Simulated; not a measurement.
## Run report: Li, geometry relaxation (part 1 of 2)

Li (1 atom in the cell), computed with DFT PBE, scalar-relativistic, plane waves, PAW, no spin polarisation.

The structure was made by a generator, so it may or may not be a known phase. Figures and captions count atoms from 1; the log counts them from 0 in places.

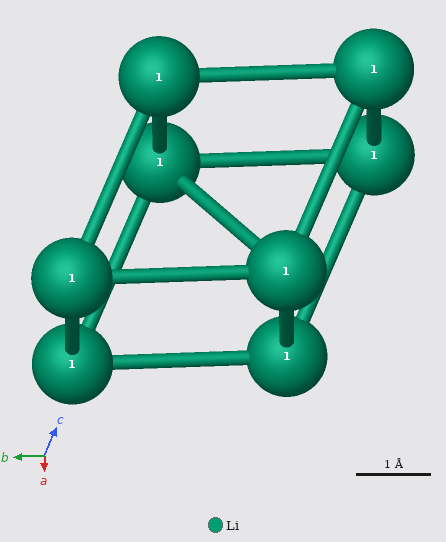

Fig. 1: The starting structure (ball-and-stick view of the cell of the calculation, seen at an oblique angle; atoms are numbered from 1 in the order of the input).

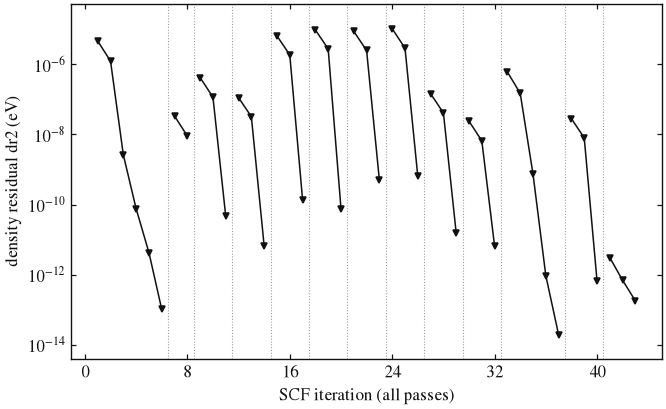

Fig. 2: Convergence of the self-consistent field: density residual dr2 against the SCF iteration. The dotted lines part the SCF passes of the relaxation: geometry steps, rejected trials and re-solves on a re-selected basis. The 13 passes take 2 to 6 iterations each, 43 in all.

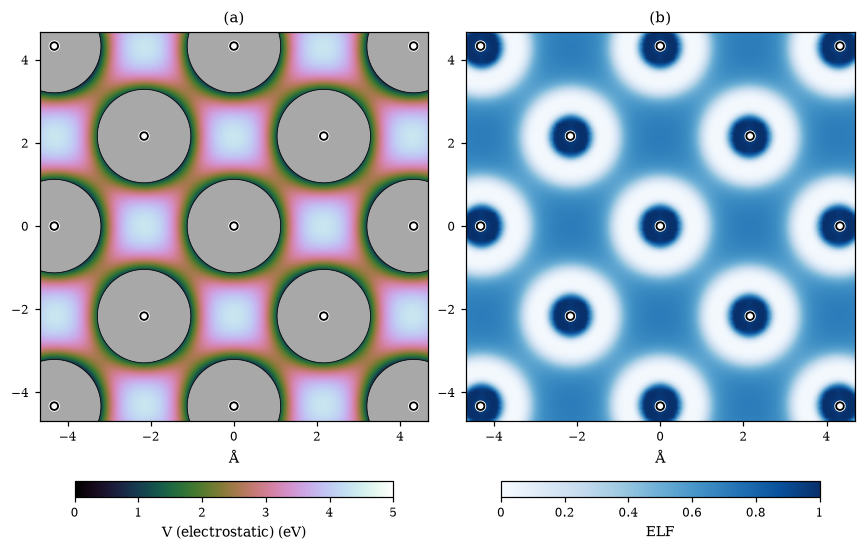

Fig. 3: (a) electrostatic potential energy of an electron; (b) ELF on the (100) plane of the conventional cell. Circles mark the nuclei in the plane (Li). Grey discs, where drawn, cover atomic cores. The section cuts through Li sites. Li–Li (3.06 Å): the ELF is about 0.55 at the midpoint (nearly free electrons, as in a simple metal).The strong features right at Li lie inside the PAW spheres (semicore, d or f shells) and say nothing about bonding. Outside the cores the potential energy rises away from the atoms and is highest about 2.1 Å from the nearest atoms; outside the discs it spans about 3 eV, and its zero is arbitrary. The fields are those of the smooth PAW valence density.

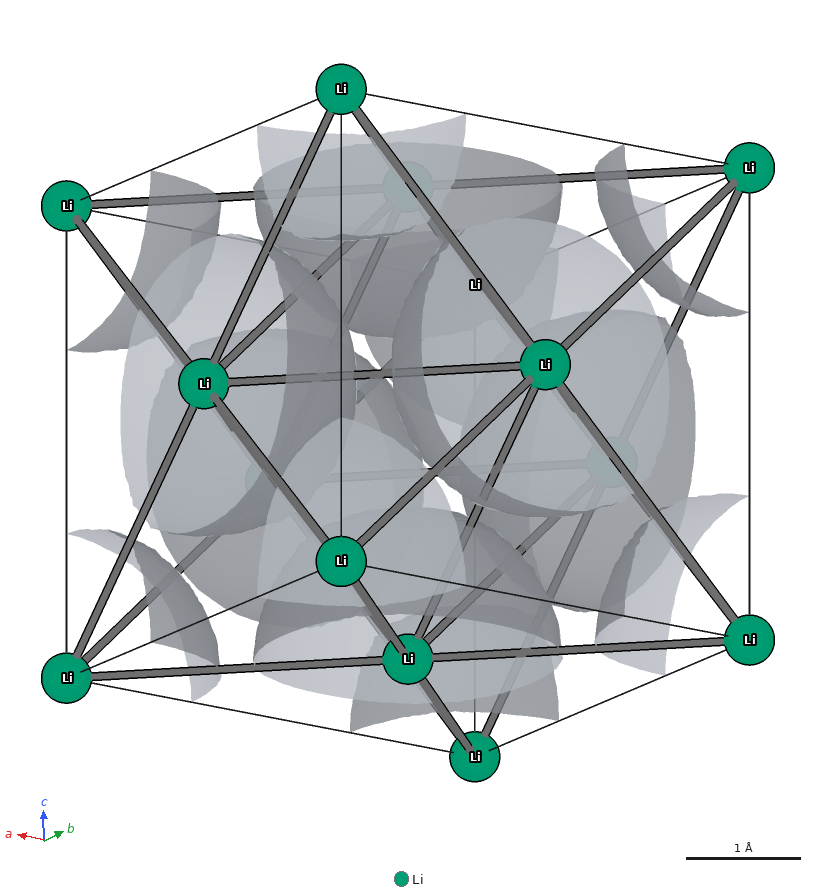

Fig. 4: Isosurface of the electron localisation function at 0.5 (grey), seen at an oblique angle. Core shells and regions of very low density are left out. Sticks mark near contacts. The outline is the cell set on symmetry axes. Profiles from the grid: Li–Li (3.06 Å): the ELF is about 0.55 at the midpoint, which marks nearly free electrons, as in a simple metal.

The input that produced these results follows, with the program's output.

**Input file**
```yaml
crystal:
  lattice:
    - [1.9043511108, -2.304226173, -0.0214120412]
    - [1.9043511108, 2.304226173, -0.0214120412]
    - [-1.8856647525, 0.0, 2.325640108]
  atoms:
    - { symbol: Li, position: [0.0, 0.0, 0.0] }
basis:
  ecutwfc: 420
kpoints:
  mp_grid: { grid: [24, 24, 24] }
hamiltonian:
  xc: pbe
scf:
  occupations: { method: fermi_dirac, width: 0.15 }
output:
  forces: true
  stress: true
  eigenvalues: true
  write_density: true
  write_potential: true
  elf: true
  volumetric_format: npy
relax:
  adjacent_minimum: "off"
  f_tol: 0.001
  max_steps: 60
  cell: { stress_tol: 0.01 }
```

Run as:
```bash
dft run input.yaml --threads 4 --pin off --max-ram 8192MiB --backend cpu --events-out ev --progress --plain --runs-dir out
```

**The program's output**
```
Engine: dft, aarch64-unknown-linux-gnu
Pseudopotentials: kind: paw
Pseudopotential: Li, paw, valence charge 3, recommended cutoff 420 eV (normal), Li.paw
Functional definition: PBE
  parameter kappa = 0.804
  parameter beta = 0.06672455060314922
  exchange = pbe_x(kappa = kappa, mu = beta*pi^2/3)
  correlation = pbe_c(beta = beta)
Crystal: 1 atoms, lattice volume = 20.224 Å³
Basis set: ecut = 420 eV, 381 PW (Γ), exchange–correlation on 40×40×48 points (8 copies of the dense FFT grid, shifted against one another)
Bands: 6, of which v1, the nominal top of the filled ones, is band 2 counted from 1 (1 counted from 0)
Symmetry: 4 space group operations
Space group: C2/m (ITA 12), of the structure as read, at distance tolerance 2.7e-5 Å
k-points: 3614 of 13824
Non-local potential: Li, projectors of the file, l = 0: 3, l = 1: 2, l = 2: 1
PAW form: soft (Blöchl's): semilocal exchange-correlation on the pseudo side does not see the compensation charge
PAW one-centre angular grid: Li, 110 points (default); XC on 64 Gauss nodes
Initial density: superposition of atomic densities (neutral atoms: chi_scale 0, normalization atom), corrected by the library's trained network
Initial wavefunctions: pseudopotential atomic-orbital guess
Functional: x = pbe(κ = 0.804, μ = 0.2195149727645171), c = pbe(β = 0.06672455060314922)
SCF iter   1: F=—  HF=-204.704349 eV  |F-HF|=—  |Δ(HF+E_count)|=         —  Δρ=1.65e-4  dr2=4.67e-6  ethr=1.77e-3  ⟨swp⟩=4.2  Hψ=166591  notcnv=0
preconditioner: auto → none  [metal: Δε(μ)=0.004 eV  Ē_g=10.627 eV  σ=0.150 eV  W_gap=0.01  n_scr=0 (ndim 8)  ℏωp=8.3 eV  f_vac=0.000  D(μ)=0.48/eV (n_scr^D=0)]
SCF iter   2: F=—  HF=-204.704342 eV  |F-HF|=—  |Δ(HF+E_count)|=   7.03e-6  Δρ=8.53e-5  dr2=1.25e-6  ethr=1.56e-7  ⟨swp⟩=2.6  Hψ=56348  notcnv=0
iter 3 did not close the SCF: its close was put off for the readings that it lacked (scf_convergence_deferred on its scf_iter line)
SCF iter   3: F=-204.704342 eV  HF=-204.704342 eV  |F-HF|=2.39e-9  |Δ(HF+E_count)|=   4.86e-7  Δρ=4.00e-6  dr2=2.62e-9  ethr=4.15e-8  ⟨swp⟩=2.0  Hψ=25751  notcnv=0
iter 4 did not close the SCF: its close was put off for the readings that it lacked (scf_convergence_deferred on its scf_iter line)
SCF iter   4: F=-204.704342 eV  HF=-204.704342 eV  |F-HF|=1.48e-10  |Δ(HF+E_count)|=   2.25e-9  Δρ=7.61e-7  dr2=7.57e-11  ethr=8.73e-11  ⟨swp⟩=2.5  Hψ=27265  notcnv=0
iter 5 did not close the SCF: its close was put off for the readings that it lacked (scf_convergence_deferred on its scf_iter line)
SCF iter   5: F=-204.704342 eV  HF=-204.704342 eV  |F-HF|=2.42e-12  |Δ(HF+E_count)|=  1.52e-10  Δρ=1.71e-7  dr2=4.22e-12  ethr=2.52e-12  ⟨swp⟩=1.6  Hψ=23955  notcnv=0
SCF iter   6: F=-204.704342 eV  HF=-204.704342 eV  |F-HF|=2.84e-14  |Δ(HF+E_count)|=  2.59e-12  Δρ=2.60e-8  dr2=1.01e-13  ethr=1.00e-12  ⟨swp⟩=3.0  Hψ=65811  notcnv=0
SCF 1 converged in 6 iterations: F = -204.704342 eV  dr2 = 1.01e-13
  greatest PAW one-centre occupation: 1.000 electrons in one spin orbital (limit 2), on the Li atom at site 0 (counted from 0), in its partial waves of l = 0
relax step   1: F+E_penalty+E_count = -204.70434217 eV  Δ(F+E_penalty+E_count) = +0.000e0 eV  max|allowed force component| = 0.000e0 eV/Å  Δτ_max = 0.0000 Å  P = +0.045 GPa  Ω = 20.224 Å³  (6 SCF iters, accepted)
Crystal: 1 atoms, lattice volume = 20.255 Å³
Initial density: handed on by an earlier stage of this run
Initial wavefunctions: those handed on with the density
iter 1 solved again at ethr=1.38e-9 eV; its pass at ethr=3.10e-3 eV (dr2=4.13e-8 eV) is discarded
SCF iter   1: F=—  HF=-204.704364 eV  |F-HF|=—  |Δ(HF+E_count)|=         —  Δρ=1.16e-5  dr2=3.37e-8  ethr=1.38e-9  ⟨swp⟩=2.0  Hψ=218877  notcnv=0
preconditioner: auto → none  [metal: Δε(μ)=0.003 eV  Ē_g=10.615 eV  σ=0.150 eV  W_gap=0.00  n_scr=0 (ndim 8)  ℏωp=8.3 eV  f_vac=0.000  D(μ)=0.48/eV (n_scr^D=0)]
SCF iter   2: F=-204.704360 eV  HF=-204.704360 eV  |F-HF|=7.69e-9  |Δ(HF+E_count)|=   4.10e-6  Δρ=6.02e-6  dr2=9.04e-9  ethr=1.03e-9  ⟨swp⟩=3.9  Hψ=76621  notcnv=0
SCF 2 converged in 2 iterations: F = -204.704360 eV  dr2 = 9.04e-9
relax step   2: F+E_penalty+E_count = -204.70435984 eV  Δ(F+E_penalty+E_count) = -1.767e-5 eV  max|allowed force component| = 0.000e0 eV/Å  Δτ_max = 0.0000 Å  P = +0.024 GPa  Ω = 20.255 Å³  energy of the carried Pulay correction = -1.660e-7 eV  (2 SCF iters, dr2 threshold 3.08e-8 eV, accepted)
Crystal: 1 atoms, lattice volume = 20.332 Å³
Basis set: ecut = 420 eV, 387 PW (Γ), exchange–correlation on 40×40×48 points (8 copies of the dense FFT grid, shifted against one another)
iter 1 solved again at ethr=1.82e-8 eV; its pass at ethr=3.10e-3 eV (dr2=5.46e-7 eV) is discarded
SCF iter   1: F=—  HF=-204.704400 eV  |F-HF|=—  |Δ(HF+E_count)|=         —  Δρ=4.10e-5  dr2=4.23e-7  ethr=1.82e-8  ⟨swp⟩=2.1  Hψ=220747  notcnv=0
preconditioner: auto → none  [metal: Δε(μ)=0.003 eV  Ē_g=10.585 eV  σ=0.150 eV  W_gap=0.01  n_scr=0 (ndim 8)  ℏωp=8.2 eV  f_vac=0.000  D(μ)=0.48/eV (n_scr^D=0)]
SCF iter   2: F=—  HF=-204.704395 eV  |F-HF|=—  |Δ(HF+E_count)|=   4.44e-6  Δρ=2.16e-5  dr2=1.16e-7  ethr=1.41e-8  ⟨swp⟩=1.0  Hψ=21688  notcnv=0
SCF iter   3: F=-204.704395 eV  HF=-204.704395 eV  |F-HF|=4.57e-11  |Δ(HF+E_count)|=   4.28e-8  Δρ=4.88e-7  dr2=4.55e-11  ethr=5.63e-10  ⟨swp⟩=4.0  Hψ=77184  notcnv=0
SCF 3 converged in 3 iterations: F = -204.704395 eV  dr2 = 4.55e-11
relax step   3: F+E_penalty+E_count = -204.70439503 eV  Δ(F+E_penalty+E_count) = -3.519e-5 eV  max|allowed force component| = 0.000e0 eV/Å  Δτ_max = 0.0000 Å  P = -0.029 GPa  Ω = 20.332 Å³  energy of the carried Pulay correction = -5.580e-7 eV  (3 SCF iters, dr2 threshold 1.69e-8 eV, accepted)
Crystal: 1 atoms, lattice volume = 20.357 Å³
iter 1 solved again at ethr=6.57e-9 eV; its pass at ethr=3.10e-3 eV (dr2=1.97e-7 eV) is discarded
SCF iter   1: F=—  HF=-204.704424 eV  |F-HF|=—  |Δ(HF+E_count)|=         —  Δρ=2.16e-5  dr2=1.13e-7  ethr=6.57e-9  ⟨swp⟩=2.6  Hψ=225676  notcnv=0
preconditioner: auto → none  [metal: Δε(μ)=0.005 eV  Ē_g=10.573 eV  σ=0.150 eV  W_gap=0.01  n_scr=0 (ndim 8)  ℏωp=8.2 eV  f_vac=0.000  D(μ)=0.48/eV (n_scr^D=0)]
SCF iter   2: F=—  HF=-204.704420 eV  |F-HF|=—  |Δ(HF+E_count)|=   4.34e-6  Δρ=1.15e-5  dr2=3.22e-8  ethr=3.77e-9  ⟨swp⟩=1.5  Hψ=23622  notcnv=0
SCF iter   3: F=-204.704420 eV  HF=-204.704420 eV  |F-HF|=1.24e-11  |Δ(HF+E_count)|=   1.37e-8  Δρ=2.37e-7  dr2=6.49e-12  ethr=2.89e-10  ⟨swp⟩=4.0  Hψ=74477  notcnv=0
SCF 4 converged in 3 iterations: F = -204.704420 eV  dr2 = 6.49e-12
relax step   4: F+E_penalty+E_count = -204.70441988 eV  Δ(F+E_penalty+E_count) = -2.486e-5 eV  max|allowed force component| = 0.000e0 eV/Å  Δτ_max = 0.0000 Å  P = -0.047 GPa  Ω = 20.357 Å³  energy of the carried Pulay correction = -6.559e-7 eV  (3 SCF iters, dr2 threshold 8.68e-9 eV, accepted)
Crystal: 1 atoms, lattice volume = 20.486 Å³
Basis set: ecut = 420 eV, 389 PW (Γ), exchange–correlation on 40×40×48 points (8 copies of the dense FFT grid, shifted against one another)
iter 1 solved again at ethr=1.84e-7 eV; its pass at ethr=3.10e-3 eV (dr2=5.53e-6 eV) is discarded
SCF iter   1: F=—  HF=-204.704638 eV  |F-HF|=—  |Δ(HF+E_count)|=         —  Δρ=1.67e-4  dr2=6.56e-6  ethr=1.84e-7  ⟨swp⟩=2.5  Hψ=244115  notcnv=0
preconditioner: auto → none  [metal: Δε(μ)=0.002 eV  Ē_g=10.498 eV  σ=0.150 eV  W_gap=0.00  n_scr=0 (ndim 8)  ℏωp=8.2 eV  f_vac=0.000  D(μ)=0.48/eV (n_scr^D=0)]
SCF iter   2: F=—  HF=-204.704636 eV  |F-HF|=—  |Δ(HF+E_count)|=   2.11e-6  Δρ=8.93e-5  dr2=1.88e-6  ethr=1.84e-7  ⟨swp⟩=1.0  Hψ=21684  notcnv=0
SCF iter   3: F=-204.704637 eV  HF=-204.704637 eV  |F-HF|=3.60e-10  |Δ(HF+E_count)|=   1.16e-6  Δρ=1.05e-6  dr2=1.38e-10  ethr=6.77e-10  ⟨swp⟩=5.0  Hψ=79895  notcnv=0
SCF 5 converged in 3 iterations: F = -204.704637 eV  dr2 = 1.38e-10
relax step   5: F+E_penalty+E_count = -204.70463710 eV  Δ(F+E_penalty+E_count) = -2.172e-4 eV  max|allowed force component| = 0.000e0 eV/Å  Δτ_max = 0.0000 Å  P = -0.136 GPa  Ω = 20.486 Å³  energy of the carried Pulay correction = -9.202e-7 eV  (3 SCF iters, dr2 threshold 2.03e-8 eV, accepted)
Crystal: 1 atoms, lattice volume = 20.532 Å³
iter 1 solved again at ethr=3.24e-7 eV; its pass at ethr=3.10e-3 eV (dr2=9.72e-6 eV) is discarded
SCF iter   1: F=—  HF=-204.705100 eV  |F-HF|=—  |Δ(HF+E_count)|=         —  Δρ=2.11e-4  dr2=9.70e-6  ethr=3.24e-7  ⟨swp⟩=2.3  Hψ=253757  notcnv=0
preconditioner: auto → none  [metal: Δε(μ)=0.004 eV  Ē_g=10.450 eV  σ=0.150 eV  W_gap=0.01  n_scr=0 (ndim 8)  ℏωp=8.2 eV  f_vac=0.000  D(μ)=0.48/eV (n_scr^D=0)]
SCF iter   2: F=—  HF=-204.705101 eV  |F-HF|=—  |Δ(HF+E_count)|=   1.38e-6  Δρ=1.13e-4  dr2=2.79e-6  ethr=3.23e-7  ⟨swp⟩=1.0  Hψ=21684  notcnv=0
SCF iter   3: F=-204.705103 eV  HF=-204.705103 eV  |F-HF|=1.16e-11  |Δ(HF+E_count)|=   2.44e-6  Δρ=1.08e-6  dr2=7.66e-11  ethr=3.33e-9  ⟨swp⟩=5.1  Hψ=87630  notcnv=0
SCF 6 converged in 3 iterations: F = -204.705103 eV  dr2 = 7.66e-11
relax step   6: F+E_penalty+E_count = -204.70510345 eV  Δ(F+E_penalty+E_count) = -4.664e-4 eV  max|allowed force component| = 0.000e0 eV/Å  Δτ_max = 0.0000 Å  P = -0.171 GPa  Ω = 20.532 Å³  energy of the carried Pulay correction = -4.790e-7 eV  (3 SCF iters, dr2 threshold 1.00e-7 eV, accepted)
Crystal: 1 atoms, lattice volume = 20.450 Å³
Basis set: ecut = 420 eV, 407 PW (Γ), exchange–correlation on 40×40×48 points (8 copies of the dense FFT grid, shifted against one another)
iter 1 solved again at ethr=2.96e-7 eV; its pass at ethr=3.10e-3 eV (dr2=8.89e-6 eV) is discarded
SCF iter   1: F=—  HF=-204.705523 eV  |F-HF|=—  |Δ(HF+E_count)|=         —  Δρ=2.08e-4  dr2=8.83e-6  ethr=2.96e-7  ⟨swp⟩=2.2  Hψ=258686  notcnv=0
preconditioner: auto → none  [metal: Δε(μ)=0.000 eV  Ē_g=10.462 eV  σ=0.150 eV  W_gap=0.00  n_scr=0 (ndim 8)  ℏωp=8.2 eV  f_vac=0.000  D(μ)=0.48/eV (n_scr^D=0)]
SCF iter   2: F=—  HF=-204.705524 eV  |F-HF|=—  |Δ(HF+E_count)|=   9.75e-7  Δρ=1.11e-4  dr2=2.52e-6  ethr=2.94e-7  ⟨swp⟩=1.0  Hψ=21684  notcnv=0
SCF iter   3: F=-204.705526 eV  HF=-204.705526 eV  |F-HF|=1.97e-10  |Δ(HF+E_count)|=   2.47e-6  Δρ=1.78e-6  dr2=4.94e-10  ethr=3.33e-9  ⟨swp⟩=5.5  Hψ=109931  notcnv=0
SCF 7 converged in 3 iterations: F = -204.705526 eV  dr2 = 4.94e-10
relax step   7: F+E_penalty+E_count = -204.70552607 eV  Δ(F+E_penalty+E_count) = -4.226e-4 eV  max|allowed force component| = 0.000e0 eV/Å  Δτ_max = 0.0000 Å  P = -0.126 GPa  Ω = 20.450 Å³  energy of the carried Pulay correction = +7.050e-7 eV  (3 SCF iters, dr2 threshold 1.00e-7 eV, accepted)
Crystal: 1 atoms, lattice volume = 20.210 Å³
Basis set: ecut = 420 eV, 403 PW (Γ), exchange–correlation on 40×40×48 points (8 copies of the dense FFT grid, shifted against one another)
iter 1 solved again at ethr=3.34e-7 eV; its pass at ethr=3.10e-3 eV (dr2=1.00e-5 eV) is discarded
```

Run time: the PBE cell relaxation behind this needed 87 s of wall time on 4 threads of Arm Neoverse V2, with a peak memory of 0.99 GiB. The host was shared, so the time is rough. The program was a development build.
